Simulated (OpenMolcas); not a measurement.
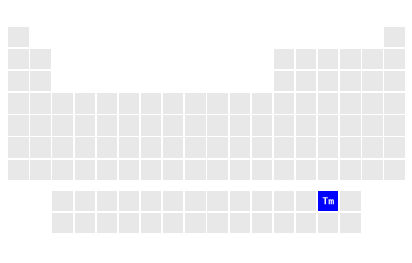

The place of thulium in the periodic table.

**Multiconfigurational calculation: Tm³⁺ complex (part 1 of 2)**

- system: Tm³⁺ with 2 ligands (F; linear, 1.93 Å), with no charges around it.
- method: state-averaged RASSCF, active space 12 electrons in the shells 4f 5d; RAS3 5d with at most 1 electron, basis ANO-RCC-VDZP on the metal and ANO-RCC-VDZP on the ligands, DKH2 scalar Hamiltonian, spin-orbit coupling by RASSI with atomic mean-field integrals (OpenMolcas)

## Summary

- outcome: converged
- energy of the lowest spin-free term: −13753.81462 hartree
- energy of the lowest spin-orbit level: −13753.84614 hartree
- largest spread among components of a term: 0.0 cm⁻¹
- hardware: 1 thread of Intel Xeon (Granite Rapids), 128 GiB of memory available, shared host
- wall time: 77 s
- peak memory: 0.66 GiB

## Notes

Without dynamic correlation the gaps between configurations can be off by an electronvolt or more. To bear in mind: without dynamic correlation f to d energies can be off by 10,000 cm⁻¹ or more; distances are set from ionic radii, not optimised; spin-free states above about 58,000 cm⁻¹ are left out of the spin-orbit step.

## Input file
```
&GATEWAY
Coord
3

Tm 0.0 0.0 0.0
F 0.000000 0.000000 1.930000
F 0.000000 0.000000 -1.930000
Basis=Tm.ANO-RCC-VDZP,F.ANO-RCC-VDZP
Group=XYZ
NoMove
AngMom=0.0 0.0 0.0
AMFI
RICD
&SEWARD
&RASSCF
FileOrb=start.orb
Symmetry=1
Spin=3
nActEl=12 0 1
Inactive=20 17
Ras2=0 7
Ras3=5 0
CIRoot=21 21 1
SDav=21
CIMx=300
Iter=150 100
PrWF=0.3
OrbListing=Nothing
MaxOrb=1
LevShft=1.0
>>> COPY $Project.JobIph JOB001
&RASSCF
FileOrb=start.orb
Symmetry=1
Spin=1
nActEl=12 0 1
Inactive=20 17
Ras2=0 7
Ras3=5 0
CIRoot=28 28 1
SDav=28
CIMx=300
Iter=150 100
PrWF=0.3
OrbListing=Nothing
MaxOrb=0
CIOnly
LevShft=1.0
>>> COPY $Project.JobIph JOB002
&RASSCF
FileOrb=start.orb
Symmetry=2
Spin=5
nActEl=12 0 1
Inactive=20 17
Ras2=0 7
Ras3=5 0
CIRoot=75 75 1
SDav=175
CIMx=300
Iter=150 100
PrWF=0.3
OrbListing=Nothing
MaxOrb=0
LevShft=1.0
>>> COPY $Project.JobIph JOB003
&RASSCF
FileOrb=start.orb
Symmetry=2
Spin=3
nActEl=12 0 1
Inactive=20 17
Ras2=0 7
Ras3=5 0
CIRoot=87 87 1
SDav=735
CIMx=300
Iter=150 100
PrWF=0.3
OrbListing=Nothing
MaxOrb=0
CIOnly
LevShft=1.0
>>> COPY $Project.JobIph JOB004
&RASSI
NrOfJobIphs=4 21 27 42 39
1 2 3 4 5 6 7 8 9 10 11 12 13 14 15 16 17 18 19 20 21
1 2 3 4 5 6 7 8 9 10 11 12 13 14 15 16 17 18 19 20 21 22 23 24 25 26 27
1 2 3 4 5 6 7 8 9 10 11 12 13 14 15 16 17 18 19 20 21 22 23 24 25 26 27
28 29 30 31 32 33 34 35 36 37 38 39 40 41 42
1 2 3 4 5 6 7 8 9 10 11 12 13 14 15 16 17 18 19 20 21 22 23 24 25 26 27
28 29 30 31 32 33 34 35 36 37 38 39
IphNames
JOB001
JOB002
JOB003
JOB004
EJob
SpinOrbit
DIPRint=1.0
SOCoupling=1000.0
Subsets=2
Property=9
'ANGMOM' 1 'ANGMOM' 2 'ANGMOM' 3 'MLTPL  1' 1 'MLTPL  1' 2 'MLTPL  1' 3
'AMFI' 1 'AMFI' 2 'AMFI' 3
SOProperty=3
'ANGMOM' 1 'ANGMOM' 2 'ANGMOM' 3
```

The file start.orb holds starting orbitals from an earlier step. A driver script formed the levels outside the program, from RASSI's spin-orbit matrix and the active-space energies, averaged over the components of each term or state.

Command:
```bash
OMP_NUM_THREADS=1 MOLCAS_MEM=3686 MOLCAS_PROJECT=a pymolcas a.inp > a.log  # once for each step of the input, in one work folder
```

## The program's output (extracts)
```
--- SEWARD ---
Basis set label: TM.ANO-RCC...7S6P4D2F1G.

      Electronic valence basis set:
      ------------------
      Associated Effective Charge  69.000000 au
      Associated Actual Charge     69.000000 au
      Nuclear Model: Point charge

      Shell  nPrim  nBasis  Cartesian Spherical Contaminant
         s      25       7        X
         p      22       6        X
         d      15       4                 X
         f      11       2                 X
         g       4       1                 X
                  Relativistic Douglas-Kroll-Hess integrals:
                    - DKH order of Hamiltonian: 2
                    - DKH order of Properties : 0
                  Atomic mean-field integrals
--- RASSCF ---
Wave function specifications:
      -----------------------------

      Number of closed shell electrons          74
      Number of electrons in active shells      12
      Max number of holes in RAS1 space          0
      Max nr of electrons in RAS3 space          1
      Number of inactive orbitals               37
      Number of active orbitals                 12
      Number of secondary orbitals              47
      Spin quantum number                      1.0
      State symmetry                             1
Orbital specifications:
      -----------------------

      Symmetry species                           1   2
                                                ag  au
      Frozen orbitals                            0   0
      Inactive orbitals                         20  17
      Active orbitals                            5   7
      RAS1 orbitals                              0   0
      RAS2 orbitals                              0   7
      RAS3 orbitals                              5   0
      Secondary orbitals                        25  22
      Deleted orbitals                           0   0
      Number of basis functions                 50  46
      Number of CSFs                            21
      Number of root(s) required                21
      Iter CI   SX   CI       RASSCF       Energy    max ROT     max BLB   max BLB  Level Ln srch  Step   QN
          iter iter root      energy       change     param      element    value   shift minimum  type update
 Nr of preliminary CI iterations:   1
 ###############################################################################
 ###############################################################################
 ###                                                                         ###
 ###                                                                         ###
 ###    WARNING: Problems in orbital optimization.                           ###
 ###                                                                         ###
 ###                                                                         ###
 ###############################################################################
 ###############################################################################
  Warning: In symmetry  1, orbital p=  21 has diagonal density matrix element D(p,p) close to zero. D(p,p)=  0.000000E+00
  Warning: In symmetry  1, orbital p=  22 has diagonal density matrix element D(p,p) close to zero. D(p,p)=  0.000000E+00
        ...
  Warning: In symmetry  1, orbital p=  23 has diagonal density matrix element D(p,p) close to zero. D(p,p)=  0.000000E+00
  Warning: In symmetry  1, orbital p=  24 has diagonal density matrix element D(p,p) close to zero. D(p,p)=  0.000000E+00
  Warning: In symmetry  1, orbital p=  25 has diagonal density matrix element D(p,p) close to zero. D(p,p)=  0.000000E+00
       20   1    5    0  -753.77274542   -4.93E-09   1.38E-05   20  41 1  2.73E-05   1.17   1.72    QN   YES
      Convergence after 20 iterations
       21   1    5    0  -753.77274542   -1.48E-09   1.38E-05   20  41 1  8.22E-06   1.17   1.72    QN   YES
      Natural orbitals and occupation numbers for root  1
      sym 1:   0.000000   0.000000   0.000000   0.000000   0.000000
      sym 2:   1.895456   2.000000   1.895456   1.209087   1.895456   1.209087   1.895456
      Natural orbitals and occupation numbers for root  2
      sym 1:   0.000000   0.000000   0.000000   0.000000   0.000000
      sym 2:   1.895457   1.209087   1.895456   1.209087   1.895457   2.000000   1.895456
      Natural orbitals and occupation numbers for root  3
      sym 1:   0.000000   0.000000   0.000000   0.000000   0.000000
      sym 2:   2.000000   1.336944   1.675297   1.987759   1.675297   1.336944   1.987759
::    RASSCF root number  1 Total energy: -13753.81461748
::    RASSCF root number  2 Total energy: -13753.81461748
::    RASSCF root number  3 Total energy: -13753.81426807
::    RASSCF root number  4 Total energy: -13753.81426807
::    RASSCF root number  5 Total energy: -13753.81334893
::    RASSCF root number  6 Total energy: -13753.81165238
::    RASSCF root number  7 Total energy: -13753.81165238
::    RASSCF root number  8 Total energy: -13753.80491748
::    RASSCF root number  9 Total energy: -13753.80491748
::    RASSCF root number 10 Total energy: -13753.79845375
::    RASSCF root number 11 Total energy: -13753.79845375
::    RASSCF root number 12 Total energy: -13753.77645372
::    RASSCF root number 13 Total energy: -13753.77645372
::    RASSCF root number 14 Total energy: -13753.77224115
::    RASSCF root number 15 Total energy: -13753.77224115
::    RASSCF root number 16 Total energy: -13753.77033350
::    RASSCF root number 17 Total energy: -13753.77033350
::    RASSCF root number 18 Total energy: -13753.76797214
::    RASSCF root number 19 Total energy: -13753.64564086
::    RASSCF root number 20 Total energy: -13753.64564086
::    RASSCF root number 21 Total energy: -13753.62917600
--- RASSCF ---
Wave function specifications:
      -----------------------------

      Number of closed shell electrons          74
      Number of electrons in active shells      12
      Max number of holes in RAS1 space          0
      Max nr of electrons in RAS3 space          1
      Number of inactive orbitals               37
      Number of active orbitals                 12
      Number of secondary orbitals              47
      Spin quantum number                      0.0
      State symmetry                             1
Orbital specifications:
      -----------------------

      Symmetry species                           1   2
                                                ag  au
      Frozen orbitals                            0   0
      Inactive orbitals                         20  17
      Active orbitals                            5   7
      RAS1 orbitals                              0   0
      RAS2 orbitals                              0   7
      RAS3 orbitals                              5   0
      Secondary orbitals                        25  22
      Deleted orbitals                           0   0
      Number of basis functions                 50  46
      Number of CSFs                            28
      Number of root(s) required                28
      Iter CI   SX   CI       RASSCF       Energy    max ROT     max BLB   max BLB  Level Ln srch  Step   QN
          iter iter root      energy       change     param      element    value   shift minimum  type update
 Nr of preliminary CI iterations:   1
        1   1    0    0-13753.68823149    0.00E+00   0.00E+00   18  25 2 -8.08E-03*  0.00   0.00    SX    NO
      Natural orbitals and occupation numbers for root  1
      sym 1:   0.000000   0.000000   0.000000   0.000000   0.000000
      sym 2:   2.000000   1.911948   1.911948   1.911948   1.911948   1.176103   1.176103
      Natural orbitals and occupation numbers for root  2
      sym 1:   0.000000   0.000000   0.000000   0.000000   0.000000
      sym 2:   1.176103   1.911948   1.911948   1.176103   1.911948   1.911948   2.000000
      Natural orbitals and occupation numbers for root  3
      sym 1:   0.000000   0.000000   0.000000   0.000000   0.000000
      sym 2:   1.928833   1.414686   1.986082   1.340797   1.986082   1.414686   1.928833
::    RASSCF root number  1 Total energy: -13753.77174270
::    RASSCF root number  2 Total energy: -13753.77174270
::    RASSCF root number  3 Total energy: -13753.76913628
::    RASSCF root number  4 Total energy: -13753.76836667
::    RASSCF root number  5 Total energy: -13753.76836667
::    RASSCF root number  6 Total energy: -13753.76804076
::    RASSCF root number  7 Total energy: -13753.76804076
::    RASSCF root number  8 Total energy: -13753.76456883
::    RASSCF root number  9 Total energy: -13753.76456883
::    RASSCF root number 10 Total energy: -13753.68895186
::    RASSCF root number 11 Total energy: -13753.68895186
::    RASSCF root number 12 Total energy: -13753.67759627
::    RASSCF root number 13 Total energy: -13753.67653687
::    RASSCF root number 14 Total energy: -13753.67653687
::    RASSCF root number 15 Total energy: -13753.66806897
::    RASSCF root number 16 Total energy: -13753.66732930
::    RASSCF root number 17 Total energy: -13753.66732930
::    RASSCF root number 18 Total energy: -13753.66332878
::    RASSCF root number 19 Total energy: -13753.66332878
::    RASSCF root number 20 Total energy: -13753.65765914
::    RASSCF root number 21 Total energy: -13753.65765914
::    RASSCF root number 22 Total energy: -13753.65110183
::    RASSCF root number 23 Total energy: -13753.65110183
::    RASSCF root number 24 Total energy: -13753.64474872
::    RASSCF root number 25 Total energy: -13753.64474872
::    RASSCF root number 26 Total energy: -13753.63845324
::    RASSCF root number 27 Total energy: -13753.63845324
::    RASSCF root number 28 Total energy: -13753.43402266
--- RASSCF ---
Wave function specifications:
      -----------------------------

      Number of closed shell electrons          74
      Number of electrons in active shells      12
      Max number of holes in RAS1 space          0
      Max nr of electrons in RAS3 space          1
      Number of inactive orbitals               37
      Number of active orbitals                 12
      Number of secondary orbitals              47
      Spin quantum number                      2.0
      State symmetry                             2
Orbital specifications:
      -----------------------

      Symmetry species                           1   2
                                                ag  au
      Frozen orbitals                            0   0
      Inactive orbitals                         20  17
      Active orbitals                            5   7
      RAS1 orbitals                              0   0
      RAS2 orbitals                              0   7
      RAS3 orbitals                              5   0
      Secondary orbitals                        25  22
      Deleted orbitals                           0   0
      Number of basis functions                 50  46
      Number of CSFs                           175
      Number of root(s) required                75
      Iter CI   SX   CI       RASSCF       Energy    max ROT     max BLB   max BLB  Level Ln srch  Step   QN
          iter iter root      energy       change     param      element    value   shift minimum  type update
 Nr of preliminary CI iterations:   1
      Total energies have been shifted. Add               -13000.00 au
        1   1    8    0  -753.57901925    0.00E+00   1.78E-03   11  28 2  1.06E-02*  1.38   0.00    SX    NO
        2   1    8    0  -753.57912320   -1.04E-04* -1.26E-03   24  31 2  3.47E-03*  1.39   0.00    SX    NO
        3   1    7    0  -753.57913950   -1.63E-05*  5.56E-04   19  26 2 -1.74E-03*  1.39   0.00    SX    NO
        4   1    7    0  -753.57914450   -5.00E-06* -5.55E-04   24  31 2  1.02E-03*  1.39   0.00    SX    NO
        5   1    7    0  -753.57914713   -2.63E-06* -1.37E-03   16  23 1  1.12E-03*  1.39   1.11    QN   YES
        6   1    7    0  -753.57914937   -2.24E-06* -2.96E-04   15  29 1  2.49E-03*  1.39   0.73    QN   YES
        7   1    7    0  -753.57915365   -4.28E-06* -1.81E-04   14  31 1  1.22E-03*  1.39   1.61    LS   YES
        8   1    6    0  -753.57915469   -1.04E-06* -4.82E-04   23  28 2 -4.32E-04*  1.39   1.29    QN   YES
        9   1    6    0  -753.57915506   -3.67E-07* -1.71E-04   11  28 2  3.42E-04*  1.39   0.90    QN   YES
       10   1    6    0  -753.57915521   -1.59E-07*  7.79E-05   14  31 1 -2.87E-04*  1.39   0.89    QN   YES
       11   1    5    0  -753.57915524   -2.87E-08* -7.89E-05   16  33 2 -2.92E-05   1.39   1.32    QN   YES
       12   1    5    0  -753.57915525   -7.44E-09  -4.50E-05   19  26 2 -2.46E-05   1.39   1.60    QN   YES
      Convergence after 12 iterations
       13   1    5    0  -753.57915525   -2.78E-09  -4.50E-05   14  31 1  1.50E-05   1.39   1.60    QN   YES
      Natural orbitals and occupation numbers for root  1
      sym 1:   0.496363   0.002699   0.001877   0.002699   0.496363
      sym 2:   1.699610   1.500311   1.985173   1.500311   1.985173   1.016346   1.313077
      Natural orbitals and occupation numbers for root  2
      sym 1:   0.496363   0.002699   0.001877   0.002699   0.496363
      sym 2:   1.313079   1.500311   1.985173   1.500311   1.985173   1.016345   1.699608
      Natural orbitals and occupation numbers for root  3
      sym 1:   0.499155   0.000845   0.000000   0.000845   0.499155
      sym 2:   1.500004   1.500000   1.999155   1.500000   1.999155   1.001690   1.499996
::    RASSCF root number  1 Total energy: -13753.62814933
::    RASSCF root number  2 Total energy: -13753.62814932
::    RASSCF root number  3 Total energy: -13753.62639755
::    RASSCF root number  4 Total energy: -13753.62639755
::    RASSCF root number  5 Total energy: -13753.62615574
::    RASSCF root number  6 Total energy: -13753.62615574
::    RASSCF root number  7 Total energy: -13753.62468938
::    RASSCF root number  8 Total energy: -13753.62468938
::    RASSCF root number  9 Total energy: -13753.62433921
::    RASSCF root number 10 Total energy: -13753.62351500
::    RASSCF root number 11 Total energy: -13753.62351500
::    RASSCF root number 12 Total energy: -13753.62193482
::    RASSCF root number 13 Total energy: -13753.62193482
::    RASSCF root number 14 Total energy: -13753.62144979
::    RASSCF root number 15 Total energy: -13753.62144979
::    RASSCF root number 16 Total energy: -13753.62143280
::    RASSCF root number 17 Total energy: -13753.62143278
::    RASSCF root number 18 Total energy: -13753.62075058
::    RASSCF root number 19 Total energy: -13753.62075058
::    RASSCF root number 20 Total energy: -13753.62031676
::    RASSCF root number 21 Total energy: -13753.62031676
::    RASSCF root number 22 Total energy: -13753.62013466
::    RASSCF root number 23 Total energy: -13753.62013466
::    RASSCF root number 24 Total energy: -13753.61999044
::    RASSCF root number 25 Total energy: -13753.61999044
::    RASSCF root number 26 Total energy: -13753.61940432
::    RASSCF root number 27 Total energy: -13753.59598964
::    RASSCF root number 28 Total energy: -13753.59498155
::    RASSCF root number 29 Total energy: -13753.59498155
::    RASSCF root number 30 Total energy: -13753.59375894
```

(Continued in part 2.)
